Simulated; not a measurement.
**Te2Mo (2H monolayer): the G0W0 gap against the k mesh**

How dense a mesh does GW need for Te2Mo (2H monolayer), and how does the time grow?

Calculated with an electronic-structure code; G0W0 on PBE, plane waves, PAW.

## (1) Starting point

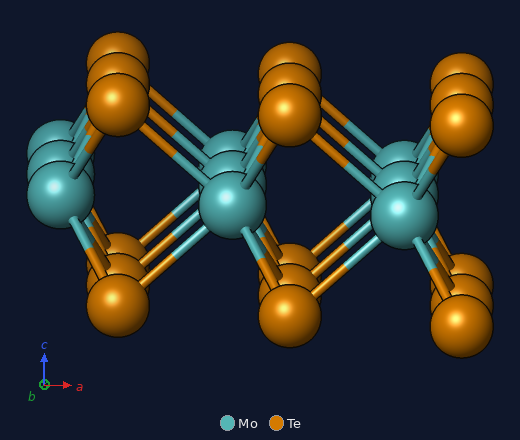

The starting structure, seen nearly edge on (molybdenum teal, tellurium orange). 3×3×1 cells are drawn.

The cell holds 3 atoms: 1 Mo and 2 Te. Cell: a = 3.555 Å, b = 3.555 Å, c = 30.400 Å, α = 90.0°, β = 90.0°, γ = 120.0°. Vacuum lies along c.

The structure was relaxed with PBE. The runs that relaxed it are not among those shown. Spin-orbit coupling is left out unless a step names it. The default PAW set here is soft_1. Its files were made with PBE. The Coulomb interaction is cut off across the vacuum.

## (2) The 3×3×1 mesh

G0W0 replaces the xc potential by the self-energy, built once from these orbitals. Only a window of levels is corrected, while the sums run over the empty bands that the input names.

Input file input.yaml:

```yaml
crystal:
  lattice:
    - [3.5551949043, 0.0, 0.0]
    - [-1.7775974521, 3.0788891025, 0.0]
    - [0.0, 0.0, 30.4]
  atoms:
    - { symbol: Mo, position: [0.3333333333, 0.6666666667, 0.5] }
    - { symbol: Te, position: [0.6666666667, 0.3333333333, 0.5594649961] }
    - { symbol: Te, position: [0.6666666667, 0.3333333333, 0.4405350039] }
  periodic: [true, true, false]
kpoints:
  mp_grid: { grid: [3, 3, 1] }
hamiltonian:
  xc: pbe
  pseudopotentials: { kind: paw, paw: { folder: "./paw" } }
scf:
  occupations: { method: fixed }
gw:
  n_empty_bands: 405
  ecut_chi: 66.0
  qp_bands: [v2, c2]
  qp_kpoints: band_edges
  screening: { model: contour_deformation }
```

Launch:

```console
$ dft run input.yaml --threads 3 --pin off --max-ram 92160MiB --backend cuda --events-out ev --progress --plain --runs-dir out --devices 1 --max-vram 13GiB
```

Numbers of over 12 decimals in the logs are rounded to 6 here.

Log:

```text
GPUs: using 1 of 1 available (devices: 1).
Engine: dft, x86_64-unknown-linux-gnu
Pseudopotentials: kind: paw
Pseudopotential: Mo, paw, valence charge 14, recommended cutoff 420 eV (normal), <dir>
Pseudopotential: Te, paw, valence charge 16, recommended cutoff 420 eV (normal), <dir>
Functional definition: PBE
  parameter kappa = 0.804
  parameter beta = 0.066725
  exchange = pbe_x(kappa = kappa, mu = beta*pi^2/3)
  correlation = pbe_c(beta = beta)
device memory: the entry about to start is reckoned to put 2.9 GiB on a device that reports 65.0 GiB free (of which the cap on the GPU budget leaves the run 13.0 GiB)
GPU FFT provider: cuFFT
GPU libraries: cuBLAS 13.8.2, cuFFT 12.4.0, cuSOLVER 12.3.4
Crystal: 3 atoms, lattice volume = 332.760 Å³
Basis set: ecut = 420 eV, 6407 PW (Γ)
Bands: 28, of which v1, the nominal top of the filled ones, is band 23 counted from 1 (22 counted from 0)
Symmetry: 12 space group operations
Space group: P-6m2 (ITA 187), of the structure as read, at distance tolerance 6.9e-5 Å
k-points: 3 of 9 (time reversal used)
Non-local potential: Mo, projectors of the file, l = 0: 3, l = 1: 2, l = 2: 2, l = 3: 1
Non-local potential: Te, projectors of the file, l = 0: 2, l = 1: 2, l = 2: 2, l = 3: 1
PAW form: soft (Blöchl's): semilocal exchange-correlation on the pseudo side does not see the compensation charge
PAW one-centre angular grid: Mo, 590 points (default); XC on 64 Gauss nodes
PAW one-centre angular grid: Te, 590 points (default); XC on 64 Gauss nodes
Initial density: superposition of atomic densities (neutral atoms: chi_scale 0, normalization atom)
Initial wavefunctions: pseudopotential atomic-orbital guess
GPU buffer pool allocated for 124416 grid points (all kernels)
GPU transforms: local potential and band sums: pruned to the plane-wave sphere, on 24×24×216
Functional: x = pbe(κ = 0.804, μ = 0.219515), c = pbe(β = 0.066725)
SCF iter   1: F=—  HF=-18917.676014 eV  |F-HF|=—  |Δ(HF+E_count)|=         —  Δρ=2.21e-2  dr2=2.23e0  ethr=3.10e-3  ⟨swp⟩=7.0  Hψ=388  notcnv=0  defer=9
preconditioner: auto → Resta (q_TF=auto, 1.962 Å⁻¹)  ε∞=2.3  [insulator: Δε(μ)=1.106 eV  Ē_g=7.684 eV  n_scr=18 (ndim 8)  ℏωp=8.6 eV  f_vac=0.739  ε∞_Penn≈2.3  vacuum switching on, ρ_ref=4.3e-3 e/Å³]
SCF iter   2: F=—  HF=-18917.292407 eV  |F-HF|=—  |Δ(HF+E_count)|=   3.84e-1  Δρ=1.28e-2  dr2=2.03e0  ethr=3.10e-3  ⟨swp⟩=4.0  Hψ=194  notcnv=0  defer=7
SCF iter   3: F=—  HF=-18917.155459 eV  |F-HF|=—  |Δ(HF+E_count)|=   1.37e-1  Δρ=1.03e-2  dr2=7.43e-1  ethr=3.10e-3  ⟨swp⟩=3.3  Hψ=118  notcnv=0  defer=9
SCF iter   4: F=—  HF=-18917.086439 eV  |F-HF|=—  |Δ(HF+E_count)|=   6.90e-2  Δρ=5.45e-3  dr2=1.78e-1  ethr=1.62e-3  ⟨swp⟩=2.0  Hψ=115  notcnv=0  defer=9
SCF iter   5: F=—  HF=-18917.069859 eV  |F-HF|=—  |Δ(HF+E_count)|=   1.66e-2  Δρ=7.39e-4  dr2=1.48e-3  ethr=3.86e-4  ⟨swp⟩=3.0  Hψ=119  notcnv=0  defer=9
SCF iter   6: F=—  HF=-18917.071367 eV  |F-HF|=—  |Δ(HF+E_count)|=   1.51e-3  Δρ=6.98e-4  dr2=1.59e-3  ethr=3.23e-6  ⟨swp⟩=3.0  Hψ=186  notcnv=0  defer=9
SCF iter   7: F=—  HF=-18917.071351 eV  |F-HF|=—  |Δ(HF+E_count)|=   1.56e-5  Δρ=5.23e-4  dr2=5.77e-4  ethr=3.23e-6  ⟨swp⟩=3.0  Hψ=185  notcnv=0  defer=9
SCF iter   8: F=—  HF=-18917.071146 eV  |F-HF|=—  |Δ(HF+E_count)|=   2.05e-4  Δρ=1.98e-4  dr2=6.59e-5  ethr=1.25e-6  ⟨swp⟩=3.3  Hψ=183  notcnv=0  defer=8
SCF iter   9: F=—  HF=-18917.071120 eV  |F-HF|=—  |Δ(HF+E_count)|=   2.55e-5  Δρ=6.85e-5  dr2=1.06e-5  ethr=1.43e-7  ⟨swp⟩=3.0  Hψ=190  notcnv=0  defer=9
SCF iter  10: F=—  HF=-18917.071117 eV  |F-HF|=—  |Δ(HF+E_count)|=   3.92e-6  Δρ=7.68e-6  dr2=2.95e-7  ethr=2.31e-8  ⟨swp⟩=3.0  Hψ=168  notcnv=0  defer=9
SCF iter  11: F=-18917.071116 eV  HF=-18917.071116 eV  |F-HF|=6.50e-9  |Δ(HF+E_count)|=   1.11e-7  Δρ=3.69e-6  dr2=1.77e-8  ethr=2.17e-10  ⟨swp⟩=19.7  Hψ=540  notcnv=0
SCF 1 converged in 11 iterations: F = -18917.071116 eV  dr2 = 1.77e-8
[...]
device memory: the entry about to start is reckoned to put 4.0 GiB on a device that reports 65.4 GiB free (of which the cap on the GPU budget leaves the run 13.0 GiB)
NSCF: frozen V_eff on 3 k-points
[...]
device memory: the entry about to start is reckoned to put 6.6 GiB on a device that reports 64.9 GiB free (of which the cap on the GPU budget leaves the run 13.0 GiB)
NSCF: frozen V_eff on 3 k-points
G₀W₀ screening: q 1/3
[... further progress lines ...]
device memory: the entry about to start is reckoned to put 0.9 GiB on a device that reports 59.1 GiB free (of which the cap on the GPU budget leaves the run 13.0 GiB)
NSCF: frozen V_eff on 1 k-points
SCF converged after 11 iterations
Free energy (F): -18917.071116 eV
Harris-Foulkes:  -18917.071116 eV  (|F-HF|=6.50e-9)
Internal energy: -18917.071116 eV  (E = F + TS)
E sigma→0 (E₀):  -18917.071116 eV
Fermi energy:    -4.715518 eV
--- Per-component energies (eV) ---
  E_band       = -1358.763726
  E_kinetic    = 766.278816
  E_local      = -104854.156858  (includes V_loc(G=0)·N_el)
  E_nonlocal   = 282.574295
  E_hartree    = 51911.615794
  E_xc         = -420.237532
  E_vxc        = -422.404399  (∫ρ·V_xc dr)
  E_paw        = -12556.084246  (= ΣΔE_a)
  E_vpaw       = -954.282759  (= ΣTr[D̂ρ^β])
  E_aug_tail   = 0.000227  (compensation charges beyond the density's cutoff)
  E_ewald      = 45952.938387
  E_smearing   = -0.000000  (= −TS)
  E_closure    = -0.000000  (closes the sum)
  Σ components = -18917.071116   (vs F -18917.071116, Δ=0.00e0)
--- Band table (eV) ---
  k-point 0: bands = [... 19 lower, -6.3704, -5.6611, -5.6611, -5.2663, -1.8078 (-1.8078°), -1.8078 (-1.8078°), -1.5208, -1.5208, ... 1 higher]
  k-point 1: bands = [... 19 lower, -6.7941, -6.2969, -5.7126, -5.4732, -3.3073, -3.0335, -2.1831, -1.2542, ... 1 higher]
  k-point 2: bands = [... 19 lower, -7.7917, -7.7253, -6.5548, -4.7155, -3.6860, -2.9270, -2.2201, -0.7891, ... 1 higher]
  ° read free of the cell's end (the report's vacuum.weakly_bound_levels)
--- G₀W₀: contour deformation, 7 samples at zero and on the imaginary axis and 1 off it, 9 q-points, 405 empty bands' worth ---
  eigenvalues of the whole cell's RPA ε∞ on this k-mesh (on a slab, of 1 + 4πα/V) = 1.1993, 6.3001, 6.3001; static W/v taken at q = 0 is 0.354467
  bands read: the sum over 428 bands ends inside a degenerate multiplet in 1 slot, whose members it reads at an even weight; the widest, k=0: bands 428 to 429 (counted from 1) at 1/2 each
  gw.qp_kpoints: band_edges: 3 of 3 stored k-points solved, in 1 pass; an edge of the gap read off the rows below is read off those points alone
    ik  band        ε_KS         Σx   Σc(E_QP)       V_xc       Z   E_QP_lin       E_QP  E_QP is
     0    22     -5.6611   -19.8118     1.3230   -18.6819  0.6574    -5.4705    -5.4680  root
     0    23     -5.2663   -17.5562     0.6835   -16.9900  0.6549    -5.1499    -5.1489  root
     0    24     -1.8078   -12.4884    -3.9378   -16.8158  0.6653    -1.4020    -1.4182  root
     0    25     -1.8078   -12.4884    -3.9378   -16.8158  0.6653    -1.4020    -1.4182  root
     1    22     -5.7126   -17.7281     1.1622   -16.6371  0.6432    -5.6417    -5.6413  root
     1    23     -5.4732   -18.0085     1.4998   -16.5353  0.6601    -5.4467    -5.4466  root
     1    24     -3.3073   -13.5244    -4.0117   -17.9736  0.6504    -2.8495    -2.8698  root
     1    25     -3.0335   -14.3780    -3.8188   -18.6669  0.6508    -2.5381    -2.5634  root
     2    22     -6.5548   -18.1796     2.0579   -16.0814  0.6476    -6.5951    -6.5949  root
     2    23     -4.7155   -18.6523     0.8002   -18.0232  0.6492    -4.5464    -4.5444  root
     2    24     -3.6860   -14.6593    -4.3449   -19.5532  0.6417    -3.1026    -3.1371  root
     2    25     -2.9270   -12.8996    -3.8679   -17.1887  0.6679    -2.4879    -2.5059  root
```

Wall time 25 s (1 × NVIDIA H100 80GB HBM3 (shared by 6 runs) with 3 threads of AMD EPYC 7R13 (Zen 3), shared host); peak memory 1.3 GiB; 8.5 s of CPU time.

Reading the cycles: dr2 is the Hartree energy of the density residual (eV), the measure of convergence; HF is the Harris–Foulkes estimate of the energy, which meets the free energy F at convergence.

This step gave:

```
bands summed                                 : 428
plane waves in the screening matrix          : 419
q-points in the mesh                         : 9
G0W0 gap on the mesh                         : 1.407 eV
k of the valence top                         : 0.3333, 0.3333, 0
k of the conduction bottom                   : 0.3333, 0.3333, 0
starting gap on the mesh                     : 1.029 eV
Z at the valence top                         : 0.6492
Z at the conduction bottom                   : 0.6417
least direct G0W0 gap on the computed points : 1.407 eV
```

The gap on the mesh goes from 1.03 eV to 1.41 eV, a correction of +0.38 eV. Between the two edge states, bare exchange in place of the xc potential would open the gap by 5.52 eV, and correlation takes back 5.15 eV.

## (3) The 6×6×1 mesh

A second mesh at equal bands and cutoff isolates the sampling error.

Changes to input.yaml since step 2:

```diff
@@ -11,3 +11,3 @@
 kpoints:
-  mp_grid: { grid: [3, 3, 1] }
+  mp_grid: { grid: [6, 6, 1] }
 hamiltonian:
```

Log:

```text
GPUs: using 1 of 1 available (devices: 1).
[...]
GPU FFT provider: cuFFT
GPU libraries: cuBLAS 13.8.2, cuFFT 12.4.0, cuSOLVER 12.3.4
Crystal: 3 atoms, lattice volume = 332.760 Å³
Basis set: ecut = 420 eV, 6407 PW (Γ)
Bands: 28, of which v1, the nominal top of the filled ones, is band 23 counted from 1 (22 counted from 0)
[... 1 set-up line as in the run before ...]
[...]
k-points: 7 of 36 (time reversal used)
[...]
GPU buffer pool allocated for 124416 grid points (all kernels)
[...]
SCF iter   1: F=—  HF=-18917.616973 eV  |F-HF|=—  |Δ(HF+E_count)|=         —  Δρ=2.40e-2  dr2=2.65e0  ethr=3.10e-3  ⟨swp⟩=7.3  Hψ=985  notcnv=0  defer=21
[...]
SCF iter  10: F=-18916.954653 eV  HF=-18916.954653 eV  |F-HF|=5.42e-9  |Δ(HF+E_count)|=   3.64e-8  Δρ=1.24e-6  dr2=7.26e-9  ethr=2.17e-10  ⟨swp⟩=2.7  Hψ=406  notcnv=0
SCF 1 converged in 10 iterations: F = -18916.954653 eV  dr2 = 7.26e-9
[...]
0    22     -5.7414   -19.6387     1.0053   -18.7591  0.6940    -5.6163    -5.6157  root
     0    23     -5.3201   -17.8394     0.8118   -17.0519  0.6861    -5.2958    -5.2957  root
     0    24     -1.8288   -12.5412    -3.7601   -16.7715  0.6881    -1.3411    -1.3586  root
     0    25     -1.8288   -12.5412    -3.7601   -16.7715  0.6881    -1.3411    -1.3586  root
     1    22     -5.6895   -16.0750     1.3839   -14.3989  0.7166    -5.9858    -5.9817  root
     1    23     -5.4117   -18.2594     0.8658   -17.4432  0.6836    -5.3621    -5.3620  root
     1    24     -2.9211   -12.4284    -3.6738   -16.5644  0.6933    -2.4443    -2.4589  root
     1    25     -2.7116   -13.1600    -3.6881   -17.4275  0.7074    -2.1119    -2.1322  root
[...]
6    22     -6.5922   -18.2858     1.9783   -16.1489  0.6768    -6.7523    -6.7508  root
     6    23     -4.8685   -18.2859     0.2991   -18.1093  0.6847    -4.7466    -4.7461  root
     6    24     -3.7930   -15.2986    -3.6490   -19.5793  0.6796    -3.1391    -3.1614  root
     6    25     -2.9893   -12.8837    -3.7425   -17.1973  0.7030    -2.3992    -2.4182  root
[key lines of the parts left out:]
SCF converged after 10 iterations
Free energy (F): -18916.954653 eV
Fermi energy:    -4.868548 eV
```

It took 37 s on 1 × NVIDIA H100 80GB HBM3 (shared by 6 runs) with 3 threads; peak memory 1.7 GiB.

Numbers from this step:

- bands summed: 428
- plane waves in the screening matrix: 419
- q-points in the mesh: 36
- G0W0 gap on the mesh: 1.585 eV
- k of the valence top: 0.3333, 0.3333, 0
- k of the conduction bottom: 0.3333, 0.3333, 0
- starting gap on the mesh: 1.076 eV
- Z at the valence top: 0.6847
- Z at the conduction bottom: 0.6796
- least direct G0W0 gap on the computed points: 1.585 eV

Against the run with 3×3×1 mesh, 405 empty bands, screening to 66 eV, the gap moves by +0.18 eV, while the start moved by +0.05 eV.

## (4) The 9×9×1 mesh

Changes to input.yaml since step 3:

```diff
@@ -11,3 +11,3 @@
 kpoints:
-  mp_grid: { grid: [6, 6, 1] }
+  mp_grid: { grid: [9, 9, 1] }
 hamiltonian:
```

Log:

```text
GPUs: using 1 of 1 available (devices: 1).
[...]
GPU FFT provider: cuFFT
GPU libraries: cuBLAS 13.8.2, cuFFT 12.4.0, cuSOLVER 12.3.4
Crystal: 3 atoms, lattice volume = 332.760 Å³
Basis set: ecut = 420 eV, 6407 PW (Γ)
Bands: 28, of which v1, the nominal top of the filled ones, is band 23 counted from 1 (22 counted from 0)
[... 1 set-up line as in the run before ...]
[...]
k-points: 12 of 81 (time reversal used)
[...]
1    25     -2.3878   -12.3021    -3.7908   -16.5387  0.6789    -1.9254    -1.9422  root
[...]
11    22     -6.5917   -18.2949     1.9728   -16.1484  0.6801    -6.7673    -6.7653  root
    11    23     -4.8689   -18.2106     0.2211   -18.1092  0.6886    -4.7495    -4.7491  root
    11    24     -3.7915   -15.3758    -3.5637   -19.5789  0.6837    -3.1333    -3.1521  root
    11    25     -2.9885   -12.8840    -3.7223   -17.1974  0.7067    -2.3800    -2.3974  root
[key lines of the parts left out:]
SCF converged after 10 iterations
Free energy (F): -18916.956360 eV
Fermi energy:    -4.868881 eV
```

Wall time 81 s (1 × NVIDIA H100 80GB HBM3 (shared by 6 runs) with 3 threads); peak memory 2.2 GiB; 2.1 min of CPU time.

Numbers from this step:

```yaml
bands_summed: 428
plane_waves_in_the_screening_matrix: 419
g0w0_gap_on_the_mesh: 1.597 eV
k_of_the_valence_top: 0.3333, 0.3333, 0
k_of_the_conduction_bottom: 0.3333, 0.3333, 0
starting_gap_on_the_mesh: 1.077 eV
least_direct_g0w0_gap_on_the_computed_points: 1.597 eV
```

Against the run with 6×6×1 mesh, 405 empty bands, screening to 66 eV, the gap moves by +0.012 eV.

## (5) The 12×12×1 mesh

Changes to input.yaml since step 4:

```diff
@@ -11,3 +11,3 @@
 kpoints:
-  mp_grid: { grid: [9, 9, 1] }
+  mp_grid: { grid: [12, 12, 1] }
 hamiltonian:
```

Log:

```text
GPUs: using 1 of 1 available (devices: 1).
[...]
GPU FFT provider: cuFFT
GPU libraries: cuBLAS 13.8.2, cuFFT 12.4.0, cuSOLVER 12.3.4
Crystal: 3 atoms, lattice volume = 332.760 Å³
Basis set: ecut = 420 eV, 6407 PW (Γ)
Bands: 28, of which v1, the nominal top of the filled ones, is band 23 counted from 1 (22 counted from 0)
[... 1 set-up line as in the run before ...]
[...]
k-points: 19 of 144 (time reversal used)
[...]
1    25     -2.0991   -12.3122    -3.8760   -16.6271  0.6658    -1.6534    -1.6603  root
[...]
18    22     -6.5916   -18.2966     1.9722   -16.1485  0.6808    -6.7695    -6.7675  root
    18    23     -4.8689   -18.1915     0.2029   -18.1093  0.6895    -4.7487    -4.7482  root
    18    24     -3.7915   -15.3964    -3.5423   -19.5790  0.6846    -3.1333    -3.1512  root
    18    25     -2.9884   -12.8837    -3.7181   -17.1974  0.7075    -2.3760    -2.3929  root
[key lines of the parts left out:]
SCF converged after 10 iterations
Free energy (F): -18916.956351 eV
Fermi energy:    -4.868926 eV
```

The job ended after 3.5 min (1 × NVIDIA H100 80GB HBM3 (shared by 6 runs) with 3 threads; peak memory 2.8 GiB; 5.6 min of CPU time).

This step gave:

* bands summed: 428
* plane waves in the screening matrix: 419
* G0W0 gap on the mesh: 1.597 eV
* k of the valence top: 0.3333, 0.3333, 0
* k of the conduction bottom: 0.3333, 0.3333, 0
* starting gap on the mesh: 1.077 eV
* least direct G0W0 gap on the computed points: 1.597 eV

Against the run with 9×9×1 mesh, 405 empty bands, screening to 66 eV, the gap moves by +0.000 eV.

## (6) The meshes together

Times are wall times on 1 × NVIDIA H100 80GB HBM3 (shared by 6 runs) with 3 threads of AMD EPYC 7R13 (Zen 3), shared host. The host was busy with other work, so they are no guide to cost.

| mesh | points | irreducible | start (eV) | G0W0 (eV) | shift (eV) | mean of 1 + 4πα/V (set by the cell height) | time |
| --- | --- | --- | --- | --- | --- | --- | --- |
| 3×3×1 | 9 | 3 | 1.029 | 1.407 | +0.378 | 4.60 | 25 s |
| 6×6×1 | 36 | 7 | 1.076 | 1.585 | +0.509 | 4.01 | 37 s |
| 9×9×1 | 81 | 12 | 1.077 | 1.597 | +0.520 | 3.89 | 81 s |
| 12×12×1 | 144 | 19 | 1.077 | 1.597 | +0.520 | 3.88 | 3.5 min |

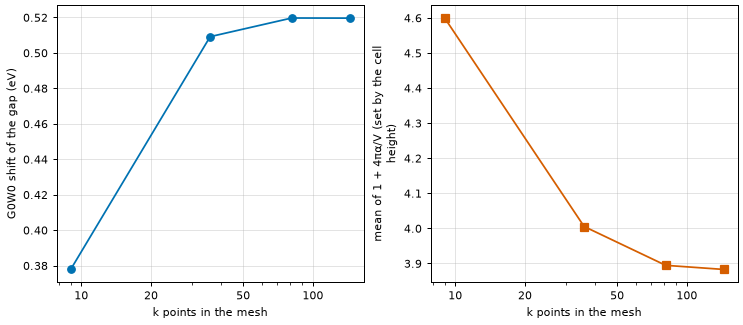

Shift and screening against the mesh.

## (7) Outcome

```
3×3×1    : 1.407 eV (shift +0.378)
6×6×1    : 1.585 eV (shift +0.509)
9×9×1    : 1.597 eV (shift +0.520)
12×12×1  : 1.597 eV (shift +0.520)
settings : PBE start, 405 empty bands, 66 eV
```

What this shows: The shift is +0.38 eV on 3×3×1 and +0.52 eV on 12×12×1; the last step moves it by −0.0001 eV. The mean of 1 + 4πα/V (set by the cell height) ranges from 3.88 to 4.60 and ends at 3.88; the coarsest mesh overstates it. From 9 to 144 points the time grows 8.3-fold. Bands and cutoff are modest here, so the values stand off the basis limit. The many-body steps are scalar-relativistic: spin-orbit coupling is not in them.

[Paths, hosts, dates, memory and timing lines, banners, echoed tables and standing remarks are left out of the program output.]

[Logs are printed without paths, hosts, clocks, repeated set-up lines and the standing remarks that a program may print on its own settings, such as how far it seeks lower states.]

[Runs of the session that timed out or met a known fault of the program may be left out.]

[Cells called generated may have been cut or substituted from an entry of the Crystallography Open Database or the Materials Project.]

[Hosts, paths, dates, database ids (printed as entryN), source tags and the programs' standing remarks are cut or masked in the printed files.]
